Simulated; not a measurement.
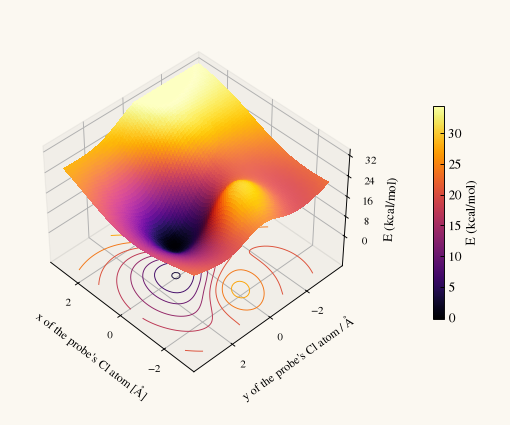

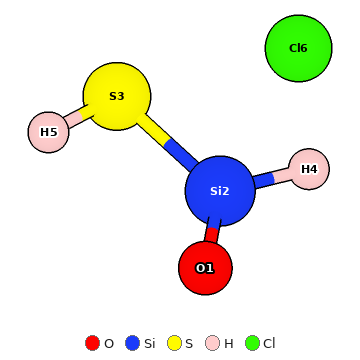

Energy landscape of H₂OSSi (SMILES O=[SiH]S) with the probe Cl-. 
- The probe is moved over a plane parallel to the molecule's main plane, 2.70 Å above it.
- First axis: x of the probe's Cl atom. Second axis: y of the probe's Cl atom.
- Nothing is relaxed (molecule and probe rigid).
- The scan uses an 11 × 13 grid.
- All energies are given in kcal/mol relative to the lowest grid point.
- Level of theory: RKS B3LYP-D4/def2-SVPD.

The picture shows a relief with its contours projected below, any walls above the top of the colour scale cut off. Between grid points the surface is interpolated. The second picture is the structure at the lowest point.

**Where are the wells?**

The lowest grid point is at x of the probe's Cl atom = 0.00 Å, y of the probe's Cl atom = 1.16 Å [nearest 1 Si at 2.78 Å and 1 H at 2.83 Å]. A higher local minimum lies near x of the probe's Cl atom = −2.32 Å, y of the probe's Cl atom = −2.32 Å [nearest 1 H at 2.98 Å] (18.7 kcal/mol above the lowest at that grid point). The highest grid point, x of the probe's Cl atom = 2.90 Å, y of the probe's Cl atom = −1.16 Å [nearest 1 O at 3.15 Å], lies 36.1 kcal/mol above the lowest. On the interpolated surface the easiest way out of the lowest well to the well at x of the probe's Cl atom = −2.32 Å, y of the probe's Cl atom = −2.32 Å [nearest 1 H at 2.98 Å] passes a barrier of about 20 kcal/mol. Fitted over the points near the minimum, the curvatures are about 0.67 and 0.95 eV/Å² along the soft and the stiff direction.

The input of one point:

```yaml
crystal:
  periodic: [false, false, false]
  atoms:
    - { symbol: O, position_ang: [1.517692, -0.321775, 0.0] }
    - { symbol: Si, position_ang: [0.234781, 0.529502, 0.0] }
    - { symbol: S, position_ang: [-1.752473, -0.207727, 0.0] }
    - { symbol: H, position_ang: [0.155739, 2.009423, -1.2e-05] }
    - { symbol: H, position_ang: [-1.361855, -1.506691, 0.0] }
    - { symbol: Cl, position_ang: [0.0, 1.16, 2.7] }
total_charge: -1
basis:
  gaussian: { orbitals: def2-SVPD }
hamiltonian:
  xc: { name: B3LYP }
  dispersion: d4
output:
  forces: true
```

Time for the 143 points that were run: 13 min on 1 thread of Arm Neoverse V1, with other jobs on the host.
